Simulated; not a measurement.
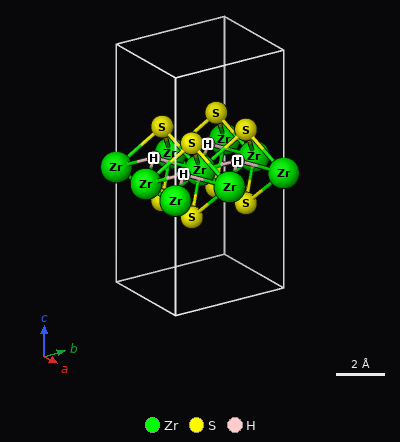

*The structure as given in the input (ball-and-stick view of the 2 × 2 repeat of the cell, with the vacuum cut short, seen slightly off an axis). An atom can appear more than once, as a periodic image.*

Geometry relaxation of ZrHS2 (part 1 of 4)

- system: ZrHS2 (slab, 4 atoms in the cell)
- method: DFT PBE+D3(BJ), scalar-relativistic, plane waves, PAW, PAW set soft_1, spin-polarised

The input holds or restrains some coordinates. Forces given for the steps count only the free coordinates.

## Log
```
Engine: dft, aarch64-unknown-linux-gnu
Pseudopotentials: kind: paw
Pseudopotential: Zr, paw, valence charge 12, recommended cutoff 420 eV (normal), [file]
Pseudopotential: S, paw, valence charge 6, recommended cutoff 420 eV (normal), [file]
Pseudopotential: H, paw, valence charge 1, recommended cutoff 420 eV (normal), [file]
Functional definition: PBE
  parameter kappa = 0.804
  parameter beta = 0.06672455060314922
  exchange = pbe_x(kappa = kappa, mu = beta*pi^2/3)
  correlation = pbe_c(beta = beta)
Crystal: 4 atoms, lattice volume = 202.615 Å³
Basis set: ecut = 420 eV, 3909 PW (Γ), exchange–correlation on 48×48×250 points (8 copies of the dense FFT grid, shifted against one another)
Bands: 17, of which v1, the nominal top of the filled ones, is band 13 counted from 1 (12 counted from 0)
Symmetry: 6 space group operations
k-points: 12 of 81 (time reversal used)
Non-local potential: Zr, projectors of the file, l = 0: 3, l = 1: 2, l = 2: 2, l = 3: 1
Non-local potential: S, projectors of the file, l = 0: 2, l = 1: 2, l = 2: 1
Non-local potential: H, projectors of the file, l = 0: 2, l = 1: 1
PAW form: soft (Blöchl's): semilocal exchange-correlation on the pseudo side does not see the compensation charge
PAW one-centre angular grid: Zr, 590 points (default); XC on 64 Gauss nodes
PAW one-centre angular grid: S, 110 points (default); XC on 64 Gauss nodes
PAW one-centre angular grid: H, 110 points (default); XC on 64 Gauss nodes
Initial density: superposition of atomic densities (neutral atoms: chi_scale 0, normalization atom)
Starting moments: Σ|m| = 1 μB on 1 of 4 sites
Initial wavefunctions: pseudopotential atomic-orbital guess
Functional: x = pbe(κ = 0.804, μ = 0.2195149727645171), c = pbe(β = 0.06672455060314922)
SCF iter   1: F=—  HF=-6007.891874 eV  |F-HF|=—  |Δ(HF+E_count)|=         —  Δρ=1.54e-2 (↑1.31e-2 ↓1.54e-2)  dr2=2.21e0  dr2_m=1.20e-1  M=0.566 μB ∫|m|=0.576 μB  β_m=0.30  ethr=3.10e-3  p=0.000 e·Å  D=1.13e-7 V/Å  ΔV_dip=-0.00 eV  dr2_dipole=1.42e-1  V_vac-E_F(+/−)=8.01/8.01 eV  ⟨swp⟩=11.2  Hψ=3352  notcnv=0
efield: sawtooth ramp at fractional position 0.7789 (placed from the atoms, in the widest stretch of the axis that holds none; the zero of the levels goes with the place), width 0.0400; the density the first Hamiltonian is built on has a dipole p = 0.000 e·Å; the dipole correction subtracts the counter field D = 1.13e-7 V/Å, which shifts the + side's vacuum level by -0.00 eV against the − side's; the planar-averaged density in the ramp window peaks in size at 1.9e-7 e/Å³
preconditioner: auto → none  [insulator: Δε(μ)=0.068 eV  Ē_g=8.696 eV  σ=0.050 eV  W_gap=0.52  n_scr=10 (ndim 8)  ℏωp=10.8 eV  f_vac=0.628  D(μ)=2.47/eV (n_scr^D=8)  ε∞_Penn≈2.5]
SCF iter   2: F=—  HF=-6008.116136 eV  |F-HF|=—  |Δ(HF+E_count)|=   2.24e-1  Δρ=1.68e-2 (↑1.03e-2 ↓1.68e-2)  dr2=8.14e0  dr2_m=1.16e-1  M=0.634 μB ∫|m|=0.658 μB  β_m=0.30  ethr=3.10e-3  p=0.169 e·Å  D=1.51e-1 V/Å  ΔV_dip=-2.82 eV  dr2_dipole=2.20e0  V_vac-E_F(+/−)=5.82/8.63 eV  ⟨swp⟩=4.8  Hψ=1235  notcnv=0  defer=8  κ⁻¹=1.0e0(r=1)
preconditioner: auto → LDOS  [metal: Δε(μ)=0.010 eV  Ē_g=8.418 eV  σ=0.050 eV  W_gap=0.11  n_scr=10 (ndim 8)  ℏωp=10.8 eV  f_vac=0.633  D(μ)=7.26/eV (n_scr^D=68)]
spin=Collinear: LDOS preconditioning applied to the charge; magnetization (m = ρ↑ − ρ↓) channel mixes plain (no charge-response kernel on spin).
SCF iter   3: F=—  HF=-6007.885609 eV  |F-HF|=—  |Δ(HF+E_count)|=   2.31e-1  Δρ=1.15e-2 (↑6.91e-3 ↓1.15e-2)  dr2=6.61e-1  dr2_m=5.93e-2  M=0.446 μB ∫|m|=0.451 μB  β_m=0.30  ethr=3.10e-3  p=0.045 e·Å  D=3.99e-2 V/Å  ΔV_dip=-0.74 eV  dr2_dipole=1.10e-2  V_vac-E_F(+/−)=7.43/8.17 eV  ⟨swp⟩=3.3  Hψ=907  notcnv=0  defer=4  κ⁻¹=5.3e-3(r=2)
SCF iter   4: F=—  HF=-6007.835830 eV  |F-HF|=—  |Δ(HF+E_count)|=   4.98e-2  Δρ=8.17e-3 (↑3.89e-3 ↓8.17e-3)  dr2=2.41e-1  dr2_m=3.90e-2  M=0.496 μB ∫|m|=0.498 μB  β_m=0.30  ethr=2.64e-3  p=0.070 e·Å  D=6.28e-2 V/Å  ΔV_dip=-1.17 eV  dr2_dipole=2.10e-2  V_vac-E_F(+/−)=6.78/7.95 eV  ⟨swp⟩=2.8  Hψ=763  notcnv=0  defer=6  κ⁻¹=7.3e-4(r=3)
SCF iter   5: F=—  HF=-6007.847507 eV  |F-HF|=—  |Δ(HF+E_count)|=   1.17e-2  Δρ=6.21e-3 (↑2.69e-3 ↓6.21e-3)  dr2=7.91e-2  dr2_m=2.92e-2  M=0.351 μB ∫|m|=0.357 μB  β_m=0.30  ethr=9.65e-4  p=0.047 e·Å  D=4.17e-2 V/Å  ΔV_dip=-0.78 eV  dr2_dipole=6.62e-3  V_vac-E_F(+/−)=6.63/7.41 eV  ⟨swp⟩=2.4  Hψ=658  notcnv=0  defer=6  κ⁻¹=3.2e-4(r=4)
SCF iter   6: F=—  HF=-6007.869188 eV  |F-HF|=—  |Δ(HF+E_count)|=   2.17e-2  Δρ=4.96e-3 (↑2.50e-3 ↓4.96e-3)  dr2=6.43e-2  dr2_m=1.99e-2  M=0.304 μB ∫|m|=0.309 μB  β_m=0.30  ethr=3.16e-4  p=0.044 e·Å  D=3.92e-2 V/Å  ΔV_dip=-0.73 eV  dr2_dipole=9.73e-3  V_vac-E_F(+/−)=6.50/7.23 eV  ⟨swp⟩=1.8  Hψ=559  notcnv=0  defer=7  κ⁻¹=2.3e-5(r=5)
SCF iter   7: F=—  HF=-6007.883042 eV  |F-HF|=—  |Δ(HF+E_count)|=   1.39e-2  Δρ=3.46e-3 (↑2.07e-3 ↓3.46e-3)  dr2=1.54e-2  dr2_m=1.26e-2  M=0.310 μB ∫|m|=0.313 μB  β_m=0.30  ethr=2.57e-4  p=0.056 e·Å  D=4.98e-2 V/Å  ΔV_dip=-0.93 eV  dr2_dipole=3.83e-4  V_vac-E_F(+/−)=6.29/7.22 eV  ⟨swp⟩=2.9  Hψ=672  notcnv=0  defer=7  κ⁻¹=1.5e-6(r=6)
SCF iter   8: F=—  HF=-6007.892728 eV  |F-HF|=—  |Δ(HF+E_count)|=   9.69e-3  Δρ=2.82e-3 (↑1.63e-3 ↓2.82e-3)  dr2=1.13e-2  dr2_m=8.53e-3  M=0.273 μB ∫|m|=0.277 μB  β_m=0.91  ethr=6.18e-5  p=0.052 e·Å  D=4.65e-2 V/Å  ΔV_dip=-0.87 eV  dr2_dipole=1.62e-3  V_vac-E_F(+/−)=6.35/7.22 eV  ⟨swp⟩=2.2  Hψ=672  notcnv=0  defer=8
Mixer restart at iter 8: flushing history
spin-set hold released at iteration 8 (site moments contracting): the magnetisation degrees of freedom join the quasi-Newton model from the next iteration; the mixer history was flushed
SCF iter   9: F=—  HF=-6007.905327 eV  |F-HF|=—  |Δ(HF+E_count)|=   1.26e-2  Δρ=1.52e-3 (↑5.47e-4 ↓1.52e-3)  dr2=9.16e-3  dr2_m=1.41e-3  M=0.244 μB ∫|m|=0.246 μB  β_m=0.42  ethr=4.50e-5  p=0.054 e·Å  D=4.80e-2 V/Å  ΔV_dip=-0.89 eV  dr2_dipole=1.17e-3  V_vac-E_F(+/−)=6.33/7.22 eV  ⟨swp⟩=2.0  Hψ=613  notcnv=0  defer=8
density mixer auto → msr1: a metal under ldos (density of states about μ 1.55 of a free-electron gas's, 10 screened modes)
SCF iter  10: F=—  HF=-6007.907642 eV  |F-HF|=—  |Δ(HF+E_count)|=   2.31e-3  Δρ=5.39e-4 (↑5.39e-4 ↓5.16e-4)  dr2=4.29e-3  dr2_m=7.11e-5  M=0.198 μB ∫|m|=0.201 μB  β_m=0.71  ethr=3.66e-5  p=0.056 e·Å  D=5.00e-2 V/Å  ΔV_dip=-0.93 eV  dr2_dipole=4.16e-4  V_vac-E_F(+/−)=6.30/7.24 eV  ⟨swp⟩=2.0  Hψ=625  notcnv=0  defer=8
SCF iter  11: F=—  HF=-6007.907809 eV  |F-HF|=—  |Δ(HF+E_count)|=   1.67e-4  Δρ=2.78e-4 (↑2.78e-4 ↓1.01e-4)  dr2=2.66e-4  dr2_m=3.24e-5  M=0.160 μB ∫|m|=0.161 μB  β_m=0.72  ethr=1.72e-5  p=0.058 e·Å  D=5.16e-2 V/Å  ΔV_dip=-0.96 eV  dr2_dipole=1.08e-5  V_vac-E_F(+/−)=6.27/7.23 eV  ⟨swp⟩=2.5  Hψ=592  notcnv=0  defer=8
SCF iter  12: F=—  HF=-6007.907824 eV  |F-HF|=—  |Δ(HF+E_count)|=   1.55e-5  Δρ=1.14e-4 (↑1.14e-4 ↓4.89e-5)  dr2=6.01e-5  dr2_m=3.94e-6  M=0.155 μB ∫|m|=0.156 μB  β_m=0.79  ethr=1.06e-6  p=0.058 e·Å  D=5.22e-2 V/Å  ΔV_dip=-0.97 eV  dr2_dipole=3.81e-6  V_vac-E_F(+/−)=6.27/7.24 eV  ⟨swp⟩=2.2  Hψ=612  notcnv=0  defer=8
SCF iter  13: F=—  HF=-6007.907836 eV  |F-HF|=—  |Δ(HF+E_count)|=   1.17e-5  Δρ=4.31e-5 (↑4.31e-5 ↓4.07e-5)  dr2=1.79e-5  dr2_m=1.99e-7  M=0.155 μB ∫|m|=0.156 μB  β_m=0.90  ethr=2.41e-7  p=0.058 e·Å  D=5.20e-2 V/Å  ΔV_dip=-0.97 eV  dr2_dipole=7.21e-7  V_vac-E_F(+/−)=6.27/7.24 eV  ⟨swp⟩=2.5  Hψ=605  notcnv=0  defer=8
SCF iter  14: F=—  HF=-6007.907837 eV  |F-HF|=—  |Δ(HF+E_count)|=   1.23e-6  Δρ=1.94e-5 (↑1.94e-5 ↓1.66e-5)  dr2=5.27e-6  dr2_m=4.55e-8  M=0.154 μB ∫|m|=0.155 μB  β_m=0.82  ethr=6.25e-8  p=0.058 e·Å  D=5.21e-2 V/Å  ΔV_dip=-0.97 eV  dr2_dipole=1.08e-6  V_vac-E_F(+/−)=6.27/7.24 eV  ⟨swp⟩=10.7  Hψ=2191  notcnv=0
SCF iter  15: F=—  HF=-6007.907838 eV  |F-HF|=—  |Δ(HF+E_count)|=   7.54e-7  Δρ=8.06e-6 (↑8.06e-6 ↓6.46e-6)  dr2=5.89e-7  dr2_m=2.76e-8  M=0.155 μB ∫|m|=0.155 μB  β_m=0.82  ethr=2.11e-8  p=0.058 e·Å  D=5.20e-2 V/Å  ΔV_dip=-0.97 eV  dr2_dipole=7.25e-8  V_vac-E_F(+/−)=6.27/7.24 eV  ⟨swp⟩=5.6  Hψ=1652  notcnv=0
SCF iter  16: F=—  HF=-6007.907838 eV  |F-HF|=—  |Δ(HF+E_count)|=   3.51e-7  Δρ=3.51e-6 (↑3.51e-6 ↓2.99e-6)  dr2=2.19e-8  dr2_m=1.46e-8  M=0.155 μB ∫|m|=0.156 μB  β_m=0.86  ethr=2.35e-9  p=0.058 e·Å  D=5.19e-2 V/Å  ΔV_dip=-0.97 eV  dr2_dipole=4.64e-10  V_vac-E_F(+/−)=6.27/7.24 eV  ⟨swp⟩=3.9  Hψ=1307  notcnv=0
SCF iter  17: F=—  HF=-6007.907838 eV  |F-HF|=—  |Δ(HF+E_count)|=   8.10e-8  Δρ=1.93e-6 (↑1.93e-6 ↓1.82e-6)  dr2=1.66e-9  dr2_m=6.21e-9  M=0.155 μB ∫|m|=0.156 μB  β_m=0.93  ethr=8.77e-11  p=0.058 e·Å  D=5.19e-2 V/Å  ΔV_dip=-0.97 eV  dr2_dipole=1.38e-10  V_vac-E_F(+/−)=6.27/7.24 eV  ⟨swp⟩=2.4  Hψ=919  notcnv=0
SCF iter  18: F=-6007.907838 eV  HF=-6007.907838 eV  |F-HF|=2.64e-9  |Δ(HF+E_count)|=   2.98e-8  Δρ=1.16e-6 (↑1.06e-6 ↓1.16e-6)  dr2=1.62e-9  dr2_m=2.16e-9  M=0.156 μB ∫|m|=0.157 μB  ethr=6.64e-12  p=0.058 e·Å  D=5.19e-2 V/Å  ΔV_dip=-0.97 eV  dr2_dipole=2.72e-10  V_vac-E_F(+/−)=6.27/7.24 eV  ⟨swp⟩=2.1  Hψ=820  notcnv=0
SCF 1 converged in 18 iterations: F = -6007.907838 eV  dr2 = 1.62e-9
  greatest PAW one-centre occupation: 0.997 electrons in one spin orbital (limit 2), on the Zr atom at site 0 (counted from 0), in its partial waves of l = 0
relax step   1: F+E_penalty+E_count = -6007.90783829 eV  Δ(F+E_penalty+E_count) = +0.000e0 eV  max|allowed force component| = 3.205e-1 eV/Å  Δτ_max = 0.0000 Å  (18 SCF iters, dr2 threshold 1.56e-5 eV, accepted)
Initial density: handed on by an earlier stage of this run
Starting moments: Σ|m| = 1 μB on 1 of 4 sites; this step starts from the density that it was given
Initial wavefunctions: those handed on with the density
iter 1 solved again at ethr=1.61e-3 eV; its pass at ethr=3.10e-3 eV (dr2=4.02e-1 eV) is discarded
```

The PBE+D3(BJ) relaxation behind this (4 atoms in its input) needed 68 s of wall time on one thread of Arm Neoverse V2, with a peak memory of 0.38 GiB. Command: `dft run input.yaml --threads 1 --pin off --max-ram 3072MiB --backend cpu --events-out ev --progress --plain --runs-dir out`. The host was shared with other jobs. The program was a development build.
